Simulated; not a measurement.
**Ti₁₈NO: geometry relaxation (part 2 of 2)**

Continued. System: Ti₁₈NO (slab, 20 atoms in the cell). Method: DFT PBE, scalar-relativistic, plane waves, PAW, no spin polarisation; cutoff 420 eV, 3×2×1 k-mesh, Gaussian smearing of 0.1 eV. The input holds or restrains some coordinates. It belongs to a series of runs on one base structure; here: end point A relaxed.

Geometry of the input (Å; fractional positions):
```
5.9000  0.0000  0.0000
4.4250  7.6643  0.0000
0.0000  0.0000  16.6846
Ti 0.0000  0.0000  0.0599
Ti 0.5000  0.0000  0.0599
Ti 0.0000  0.3333  0.0599
Ti 0.5000  0.3333  0.0599
Ti -0.0000  0.6667  0.0599
Ti 0.5000  0.6667  0.0599
Ti -0.1667  0.2222  0.2003
Ti 0.3333  0.2222  0.2003
Ti -0.1667  0.5556  0.2003
Ti 0.3333  0.5556  0.2003
Ti -0.1667  0.8889  0.2003
Ti 0.3333  0.8889  0.2003
Ti 0.0000  0.0000  0.3407
Ti 0.5000  0.0000  0.3407
Ti 0.0000  0.3333  0.3407
Ti 0.5000  0.3333  0.3407
Ti -0.0000  0.6667  0.3407
Ti 0.5000  0.6667  0.3407
N  0.8385  0.2267  0.4426
O  0.8385  0.2267  0.5133
```

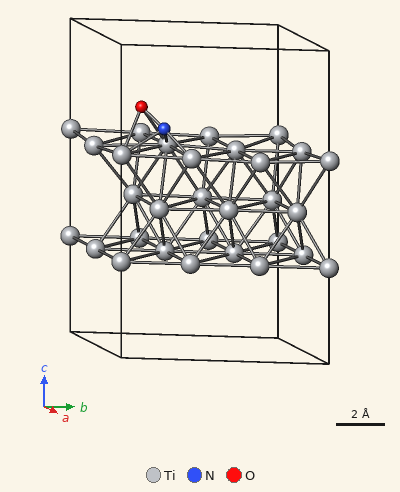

Fig. 1: The geometry at step 9 of the log (ball-and-stick view of the cell of the calculation, with the vacuum cut short, seen slightly off an axis).

### Output, continued
```
--- Forces (eV/Å), atoms counted from 1 ---
  atom   1  Ti     0.10267876    -0.11661370    -0.00879766
  atom   2  Ti     0.06644208     0.10721756     0.00460897
  atom   3  Ti     0.01977464     0.02921824     0.06042175
  atom   4  Ti    -0.23746509     0.11330661     0.05659560
  atom   5  Ti    -0.01923397    -0.08659432    -0.12468281
  atom   6  Ti     0.06784312    -0.04722343     0.01877294
  atom   7  Ti    -0.00695008     0.00164283     0.01045481
  atom   8  Ti     0.00273499     0.00307562    -0.00614545
  atom   9  Ti     0.01031109    -0.00966199    -0.00551353
  atom  10  Ti    -0.00066916     0.01094031     0.00929439
  atom  11  Ti    -0.00065264    -0.00391447    -0.00307308
  atom  12  Ti    -0.00055425     0.00002862     0.01200838
  atom  13  Ti     0.00764093     0.00322050    -0.00398503
  atom  14  Ti    -0.01018760    -0.01390740     0.00097695
  atom  15  Ti    -0.00802577    -0.00005000     0.00161815
  atom  16  Ti     0.00839147     0.01062460    -0.00461775
  atom  17  Ti     0.00555733    -0.00934619    -0.00693981
  atom  18  Ti    -0.01292704     0.00569272    -0.00111519
  atom  19  N     -0.01922118     0.00353706    -0.00209175
  atom  20  O      0.02449960    -0.00120981    -0.00785707
  max |Σ_I F_I| component: 6.72e-5 eV/Å
--- Band table (eV) ---
  k-point 0: bands = ["-53.6298", "-53.5793", "-53.5508", "-53.5110", "-53.4379", "-53.3883", "-53.3756", "-53.3627", "-53.3532", "-53.3502", "-53.3484", "-53.3134", "-53.1604", "-53.1148", "-53.0868", "-53.0693", "-53.0598", "-53.0279", "-30.1912", "-30.0718", "-30.0108", "-29.9721", "-29.9609", "-29.9541", "-29.9254", "-29.9119", "-29.8808", "-29.8762", "-29.8599", "-29.8575", "-29.8422", "-29.8302", "-29.8227", "-29.8190", "-29.8057", "-29.7880", "-29.7778", "-29.7697", "-29.7688", "-29.7467", "-29.7106", "-29.7011", "-29.6392", "-29.6206", "-29.6115", "-29.6062", "-29.5448", "-29.5343", "-29.5210", "-29.5095", "-29.4892", "-29.4805", "-29.4570", "-29.4316", "-29.4271", "-29.4241", "-29.4176", "-29.3995", "-29.3987", "-29.3428", "-29.3013", "-29.2934", "-29.2799", "-29.2706", "-29.2446", "-29.2376", "-29.2359", "-29.2273", "-29.2089", "-29.1986", "-29.1475", "-29.1374", "-19.3404", "-10.7721", "-4.6364", "-3.8406", "-3.4887", "-1.9807", "-0.4483", "-0.1759", "0.2163", "0.2733", "0.4549", "0.6685", "1.0897", "1.1737", "1.2008", "1.2497", "1.2843", "1.2897", "1.5423", "1.5808", "1.6400", "1.8196", "1.9470", "1.9923", "2.1342", "2.3714", "2.4351", "2.4698", "2.4878", "2.4965", "2.5287", "2.5533", "2.7033", "2.7721", "2.9365", "3.2004", "3.2356", "3.2977", "3.3616", "3.3914", "3.4623", "3.4910", "3.6282", "3.7007", "3.8157", "3.8358", "3.8707", "3.9852", "4.0239", "4.0673", "4.0757", "4.0866", "4.1045", "4.1370", "4.1675", "4.1865", "4.2057", "4.2360", "4.2785", "4.3286", "4.3382", "4.3539", "4.4408", "4.4837", "4.5298"]
  k-point 1: bands = ["-53.6287", "-53.5791", "-53.5524", "-53.5114", "-53.4230", "-53.4149", "-53.3679", "-53.3627", "-53.3520", "-53.3500", "-53.3452", "-53.3134", "-53.1586", "-53.1166", "-53.0874", "-53.0732", "-53.0555", "-53.0276", "-30.1970", "-30.0895", "-29.9970", "-29.9887", "-29.9725", "-29.9638", "-29.9377", "-29.9149", "-29.9134", "-29.8894", "-29.8725", "-29.8583", "-29.8446", "-29.8327", "-29.8312", "-29.8041", "-29.7874", "-29.7691", "-29.7668", "-29.7533", "-29.7278", "-29.7127", "-29.6860", "-29.6768", "-29.6214", "-29.6118", "-29.6097", "-29.5595", "-29.5540", "-29.5465", "-29.5387", "-29.5349", "-29.5112", "-29.4876", "-29.4767", "-29.4649", "-29.4509", "-29.4358", "-29.4317", "-29.4025", "-29.3437", "-29.3151", "-29.2896", "-29.2849", "-29.2646", "-29.2640", "-29.2503", "-29.2430", "-29.2343", "-29.2245", "-29.2222", "-29.2021", "-29.1831", "-29.1475", "-19.3402", "-10.7723", "-4.6217", "-3.8534", "-3.4849", "-1.3536", "-1.2295", "-0.1784", "0.0750", "0.3178", "0.3631", "1.0814", "1.0932", "1.1492", "1.1783", "1.1932", "1.2456", "1.3290", "1.3437", "1.5483", "1.5959", "1.6527", "1.7887", "1.9376", "2.1063", "2.3742", "2.4230", "2.4553", "2.4676", "2.5001", "2.5333", "2.6334", "2.9495", "2.9813", "3.0971", "3.1902", "3.2093", "3.3072", "3.3339", "3.4122", "3.4597", "3.5110", "3.5986", "3.6400", "3.7338", "3.8098", "3.8226", "3.9203", "3.9511", "4.0263", "4.0328", "4.1445", "4.1501", "4.1795", "4.2120", "4.2819", "4.3144", "4.3316", "4.4019", "4.4368", "4.4545", "4.4917", "4.5626", "4.5797", "4.6474"]
  k-point 2: bands = ["-53.6238", "-53.5796", "-53.5531", "-53.5151", "-53.4202", "-53.3943", "-53.3806", "-53.3705", "-53.3574", "-53.3450", "-53.3418", "-53.3201", "-53.1558", "-53.1138", "-53.0888", "-53.0745", "-53.0557", "-53.0302", "-30.1507", "-30.0383", "-29.9819", "-29.9554", "-29.9491", "-29.9378", "-29.9250", "-29.8872", "-29.8656", "-29.8551", "-29.8419", "-29.8372", "-29.8264", "-29.8172", "-29.8041", "-29.7932", "-29.7913", "-29.7766", "-29.7713", "-29.7588", "-29.7562", "-29.7466", "-29.7309", "-29.7129", "-29.6976", "-29.6941", "-29.6161", "-29.5920", "-29.5570", "-29.5351", "-29.5252", "-29.5114", "-29.5071", "-29.4924", "-29.4787", "-29.4600", "-29.4551", "-29.4514", "-29.4207", "-29.3965", "-29.3632", "-29.3585", "-29.3369", "-29.2901", "-29.2766", "-29.2677", "-29.2548", "-29.2365", "-29.2317", "-29.2255", "-29.2110", "-29.2060", "-29.1959", "-29.1613", "-19.3381", "-10.7721", "-4.5761", "-3.8477", "-3.4691", "-1.2858", "-0.1759", "-0.0800", "0.1802", "0.2360", "0.2947", "0.5398", "1.0747", "1.1346", "1.2286", "1.2738", "1.3385", "1.5721", "1.8104", "1.8716", "1.8999", "2.0407", "2.1178", "2.1323", "2.1928", "2.4505", "2.4670", "2.4928", "2.5195", "2.5684", "2.6292", "2.6620", "2.7797", "2.8453", "2.9444", "2.9777", "3.0628", "3.1882", "3.2285", "3.2791", "3.3326", "3.3861", "3.4204", "3.4494", "3.5141", "3.5445", "3.6290", "3.6427", "3.6872", "3.7429", "3.8255", "3.9137", "3.9760", "4.0078", "4.0621", "4.1742", "4.2403", "4.2676", "4.2970", "4.3116", "4.3496", "4.3832", "4.4282", "4.5355", "4.6055"]
  k-point 3: bands = ["-53.6239", "-53.5798", "-53.5531", "-53.5147", "-53.4204", "-53.3945", "-53.3839", "-53.3657", "-53.3535", "-53.3470", "-53.3447", "-53.3202", "-53.1561", "-53.1126", "-53.0922", "-53.0707", "-53.0568", "-53.0305", "-30.1531", "-30.0469", "-29.9889", "-29.9700", "-29.9500", "-29.9354", "-29.9193", "-29.8750", "-29.8669", "-29.8552", "-29.8505", "-29.8475", "-29.8393", "-29.8247", "-29.8168", "-29.8060", "-29.7931", "-29.7865", "-29.7706", "-29.7483", "-29.7324", "-29.7086", "-29.6982", "-29.6951", "-29.6801", "-29.6275", "-29.6202", "-29.6116", "-29.6045", "-29.5578", "-29.5385", "-29.5313", "-29.5236", "-29.5025", "-29.4697", "-29.4603", "-29.4547", "-29.4502", "-29.4256", "-29.3674", "-29.3557", "-29.3359", "-29.3005", "-29.2922", "-29.2884", "-29.2764", "-29.2616", "-29.2508", "-29.2346", "-29.2279", "-29.2229", "-29.2117", "-29.1863", "-29.1680", "-19.3381", "-10.7723", "-4.5697", "-3.8410", "-3.4700", "-1.3105", "-0.1831", "-0.1286", "-0.0182", "0.1479", "0.4784", "1.0976", "1.1043", "1.2552", "1.2721", "1.2990", "1.3398", "1.5449", "1.5658", "1.6151", "1.9683", "1.9871", "2.0393", "2.1236", "2.2174", "2.4511", "2.4687", "2.4878", "2.6153", "2.6286", "2.6566", "2.6831", "2.7139", "2.7538", "2.9335", "2.9979", "3.0373", "3.0864", "3.1651", "3.2000", "3.2464", "3.3067", "3.3572", "3.3903", "3.5292", "3.5859", "3.6756", "3.7056", "3.7507", "3.7774", "3.8627", "3.9099", "3.9712", "4.0560", "4.1673", "4.1702", "4.1810", "4.1899", "4.2286", "4.3559", "4.3818", "4.4335", "4.4842", "4.5785", "4.6131"]
--- Relaxed structure (18 steps of the walk, 18 accepted, 0 SCFs on fresh bases) ---
  F+E_penalty+E_count = -45936.27691532 eV   max|allowed force component| = 2.450e-2 eV/Å
  atoms:
    - { symbol: Ti, position: [0.0, 0.0, 0.05993550000000001] }
    - { symbol: Ti, position: [0.5, 0.0, 0.05993550000000001] }
    - { symbol: Ti, position: [-2.7755575615628914e-17, 0.33333330000000005, 0.05993550000000001] }
    - { symbol: Ti, position: [0.49999999999999994, 0.33333330000000005, 0.05993550000000001] }
    - { symbol: Ti, position: [-1.1102230246251565e-16, 0.6666667000000001, 0.05993550000000001] }
    - { symbol: Ti, position: [0.5000000000000001, 0.6666667000000001, 0.05993550000000001] }
    - { symbol: Ti, position: [-0.17670636457483144, 0.22185437617718384, 0.18732770548844574] }
    - { symbol: Ti, position: [0.3280718604983634, 0.221015564694173, 0.19372145028680107] }
    - { symbol: Ti, position: [-0.15919388074527063, 0.552840773852526, 0.19138110763753113] }
    - { symbol: Ti, position: [0.3352527997561631, 0.5589267342800003, 0.19079221886675526] }
    - { symbol: Ti, position: [-0.16256395200020202, 0.8859750851281738, 0.18920667579460682] }
    - { symbol: Ti, position: [0.3407699308130634, 0.8907419494185197, 0.19037560602657957] }
    - { symbol: Ti, position: [0.02040360490576609, -0.0025024464175676542, 0.3262677376449892] }
    - { symbol: Ti, position: [0.5232267649214747, 0.003331698765629961, 0.3305178776341328] }
    - { symbol: Ti, position: [-0.025191789986766133, 0.3338599259421252, 0.3339946354639208] }
    - { symbol: Ti, position: [0.47247788504656674, 0.3464238408301752, 0.3304583977645934] }
    - { symbol: Ti, position: [-0.0005578558210826978, 0.6650661956398483, 0.32478485277147773] }
    - { symbol: Ti, position: [0.4949164323077384, 0.6768187891911561, 0.3254487905677873] }
    - { symbol: N, position: [0.8188841067158441, 0.22019659526356722, 0.3948488278415019] }
    - { symbol: O, position: [0.6859799565368844, 0.12095014174192165, 0.4011424958453549] }
```

### Trajectory as extended XYZ (Å, eV, eV/Å), 5 of the 18 frames kept, from step=1 to step=18
```
20
Lattice="5.9000 0.0000 0.0000 4.4250 7.6643 0.0000 0.0000 0.0000 16.6846" Properties=species:S:1:pos:R:3:forces:R:3 step=1 energy=-45933.07761
Ti    0.0000    0.0000    1.0000    0.0063  -0.0066   0.4940
Ti    2.9500    0.0000    1.0000   -0.0087  -0.0060   0.4621
Ti    1.4750    2.5548    1.0000    0.0178   0.0116   0.4545
Ti    4.4250    2.5548    1.0000   -0.0207   0.0174   0.4503
Ti    2.9500    5.1095    1.0000    0.0103  -0.0295   0.3414
Ti    5.9000    5.1095    1.0000   -0.0087   0.0176   0.4228
Ti    0.0000    1.7032    3.3423   -0.0362  -0.0586  -0.1573
Ti    2.9500    1.7032    3.3423    0.0321  -0.1719  -0.1428
Ti    1.4750    4.2580    3.3423   -0.0223   0.0411  -0.0472
Ti    4.4250    4.2580    3.3423    0.0238   0.0916   0.0176
Ti    2.9500    6.8127    3.3423   -0.0500   0.0326  -0.0800
Ti    5.9000    6.8127    3.3423    0.0524   0.0450  -0.0563
Ti    0.0000    0.0000    5.6846    0.1087   0.6426   0.2979
Ti    2.9500    0.0000    5.6846   -0.0760  -0.1384  -0.3885
Ti    1.4750    2.5548    5.6846   -0.7006  -0.3983   0.5199
Ti    4.4250    2.5548    5.6846    0.6826  -0.3004   0.3825
Ti    2.9500    5.1095    5.6846    0.0199   0.0215  -0.3907
Ti    5.9000    5.1095    5.6846   -0.0471   0.1548  -0.4180
N     5.9504    1.7375    7.3846    0.0503   0.0775  -4.4636
O     5.9504    1.7375    8.5646   -0.0338  -0.0436   2.3041
20
Lattice="5.9000 0.0000 0.0000 4.4250 7.6643 0.0000 0.0000 0.0000 16.6846" Properties=species:S:1:pos:R:3:forces:R:3 step=5 energy=-45934.28202
Ti    0.0000    0.0000    1.0000   -0.0336  -0.0447  -0.1111
Ti    2.9500    0.0000    1.0000    0.0270   0.0489  -0.0060
Ti    1.4750    2.5548    1.0000    0.1287   0.0807   0.1290
Ti    4.4250    2.5548    1.0000   -0.1314   0.0899   0.0103
Ti    2.9500    5.1095    1.0000    0.0013  -0.0643  -0.0597
Ti    5.9000    5.1095    1.0000    0.0326  -0.1039   0.0884
Ti   -0.0016    1.7111    3.1485   -0.0202   0.0309  -0.0225
Ti    2.9651    1.6693    3.2098    0.0074   0.0161   0.0348
Ti    1.4923    4.2821    3.2171   -0.0078   0.0003  -0.0092
Ti    4.4139    4.2738    3.2092   -0.0136  -0.0087   0.0018
Ti    2.9646    6.7959    3.1810   -0.0176  -0.0107   0.0217
Ti    5.8842    6.8370    3.1687    0.0056  -0.0331  -0.0197
Ti    0.0089    0.0875    5.4504   -0.0282  -0.0910   0.1243
Ti    2.9369   -0.0984    5.4208    0.0198  -0.0201  -0.0001
Ti    1.4207    2.5348    5.4940    0.0734   0.0464  -0.0149
Ti    4.5178    2.5528    5.4795   -0.1395   0.0796   0.0598
Ti    2.9679    5.1460    5.4757    0.0201  -0.0136  -0.0058
Ti    5.9023    5.1821    5.4370   -0.0338   0.0457  -0.0214
N     5.9548    1.7727    6.7231    0.3461   0.0530   0.2351
O     5.7348    1.5415    7.9694   -0.2364  -0.1012  -0.4346
20
Lattice="5.9000 0.0000 0.0000 4.4250 7.6643 0.0000 0.0000 0.0000 16.6846" Properties=species:S:1:pos:R:3:forces:R:3 step=9 energy=-45935.36712
Ti    0.0000    0.0000    1.0000   -0.0601  -0.0419   0.0057
Ti    2.9500    0.0000    1.0000    0.0678   0.0619  -0.0158
Ti    1.4750    2.5548    1.0000    0.1894   0.0811   0.2492
Ti    4.4250    2.5548    1.0000   -0.1469   0.0352   0.0019
Ti    2.9500    5.1095    1.0000   -0.0246  -0.0066  -0.0878
Ti    5.9000    5.1095    1.0000   -0.0076  -0.0648  -0.0092
Ti   -0.0059    1.7260    3.1399   -0.0335   0.0003   0.0494
Ti    2.9830    1.6841    3.2245    0.0650   0.0369  -0.0156
Ti    1.4790    4.2870    3.1912   -0.0328   0.0669  -0.0739
Ti    4.3931    4.2560    3.1728    0.0411  -0.1079   0.0939
Ti    2.9639    6.7978    3.1829    0.0090  -0.0008   0.0718
Ti    5.8855    6.8341    3.1388   -0.0030   0.0400   0.1500
Ti    0.0452    0.0205    5.6004   -0.0484  -0.0206   0.4328
Ti    2.9348   -0.0693    5.4376    0.0117   0.1552   0.0552
Ti    1.5390    2.5916    5.5303    0.1775   0.1795  -0.1164
Ti    4.4714    2.6447    5.5823   -0.0286  -0.1695   0.2972
Ti    3.0122    5.1207    5.4631    0.0711  -0.0438  -0.0186
Ti    5.8790    5.1973    5.4027   -0.0050   0.0527  -0.0012
N     6.1155    1.8587    6.6176   -0.1525  -0.3141   0.7887
O     5.3067    1.1506    7.4606   -0.0895   0.0607  -1.8591
20
Lattice="5.9000 0.0000 0.0000 4.4250 7.6643 0.0000 0.0000 0.0000 16.6846" Properties=species:S:1:pos:R:3:forces:R:3 step=14 energy=-45936.24134
Ti    0.0000    0.0000    1.0000    0.0934  -0.1012  -0.0222
Ti    2.9500    0.0000    1.0000    0.0881   0.1098   0.0230
Ti    1.4750    2.5548    1.0000    0.0720   0.0226   0.1098
Ti    4.4250    2.5548    1.0000   -0.1493   0.1513   0.0570
Ti    2.9500    5.1095    1.0000    0.0567  -0.0669  -0.0743
Ti    5.9000    5.1095    1.0000    0.0183  -0.0309   0.0267
Ti   -0.0388    1.7036    3.1286    0.0024   0.0060  -0.0028
Ti    2.9633    1.7060    3.2336   -0.0759   0.0100  -0.0316
Ti    1.5079    4.2604    3.1832    0.0291  -0.0455   0.0172
Ti    4.4591    4.2844    3.2039    0.0293   0.0398  -0.0234
Ti    2.9723    6.8007    3.1710    0.0096  -0.0483  -0.0668
Ti    5.9548    6.8458    3.1731    0.0429  -0.0154   0.0260
Ti    0.1514   -0.0238    5.4465    0.1678  -0.0030  -0.0093
Ti    3.1739    0.0569    5.5117   -0.1177  -0.0919   0.0276
Ti    1.4517    2.5862    5.5671    0.0431   0.0461  -0.1006
Ti    4.3892    2.6472    5.5360    0.0435   0.2929  -0.1009
Ti    2.9948    5.1119    5.4320   -0.0203  -0.0153  -0.0166
Ti    5.9847    5.2078    5.4308   -0.0305  -0.0162  -0.0102
N     5.9450    1.7199    6.5450   -0.2215  -0.1158   0.1501
O     4.7176    0.9837    6.7261   -0.0808  -0.1280   0.0209
20
Lattice="5.9000 0.0000 0.0000 4.4250 7.6643 0.0000 0.0000 0.0000 16.6846" Properties=species:S:1:pos:R:3:forces:R:3 step=18 energy=-45936.27692
Ti    0.0000    0.0000    1.0000    0.1027  -0.1166  -0.0088
Ti    2.9500    0.0000    1.0000    0.0664   0.1072   0.0046
Ti    1.4750    2.5548    1.0000    0.0198   0.0292   0.0604
Ti    4.4250    2.5548    1.0000   -0.2375   0.1133   0.0566
Ti    2.9500    5.1095    1.0000   -0.0192  -0.0866  -0.1247
Ti    5.9000    5.1095    1.0000    0.0678  -0.0472   0.0188
Ti   -0.0609    1.7004    3.1255   -0.0069   0.0016   0.0105
Ti    2.9136    1.6939    3.2322    0.0027   0.0031  -0.0061
Ti    1.5071    4.2372    3.1931    0.0103  -0.0097  -0.0055
Ti    4.4512    4.2838    3.1833   -0.0007   0.0109   0.0093
Ti    2.9613    6.7904    3.1568   -0.0007  -0.0039  -0.0031
Ti    5.9521    6.8269    3.1763   -0.0006   0.0000   0.0120
Ti    0.1093   -0.0192    5.4436    0.0076   0.0032  -0.0040
Ti    3.1018    0.0255    5.5146   -0.0102  -0.0139   0.0010
Ti    1.3287    2.5588    5.5726   -0.0080  -0.0001   0.0016
Ti    4.3205    2.6551    5.5136    0.0084   0.0106  -0.0046
Ti    2.9396    5.0973    5.4189    0.0056  -0.0093  -0.0069
Ti    5.9149    5.1874    5.4300   -0.0129   0.0057  -0.0011
N     5.8058    1.6877    6.5879   -0.0192   0.0035  -0.0021
O     4.5825    0.9270    6.6929    0.0245  -0.0012  -0.0079
```

The PBE relaxation behind this (20 atoms in its input) took 89 s (wall time) on 4 threads of Intel Xeon 6975P-C (Granite Rapids), with a peak memory of 2.2 GiB. Command: `dft run input.yaml --threads 4 --pin off --max-ram 10240MiB --backend cpu --events-out ev --progress --plain --runs-dir out`. The host was shared, and the program was a development build.
